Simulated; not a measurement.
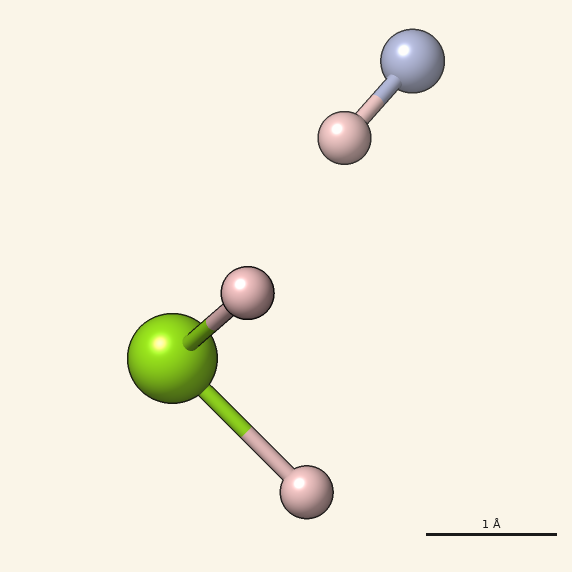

Source: calculation with the program.

Colours: fluorine light blue, hydrogen pink, selenium green.

Geometry: a pair of rigid molecules at a changed separation.

> Which formula does it have?

FH₃Se, 5 atoms: 1 fluorine, 3 hydrogen and 1 selenium. Judged by distances it falls into 2 fragments: HF, H2Se.

> How many bonds of each kind are drawn?

2 Se–H, 1 F–H.

> Give a SMILES string for it.

F.[SeH2]

Run time: the PBE-D4/def2-TZVPPD run behind this (5 atoms in its input) needed 0.85 s of wall time on 2 threads of Intel Xeon Platinum 8488C. The host was shared, so the time is rough. The program was a development build.
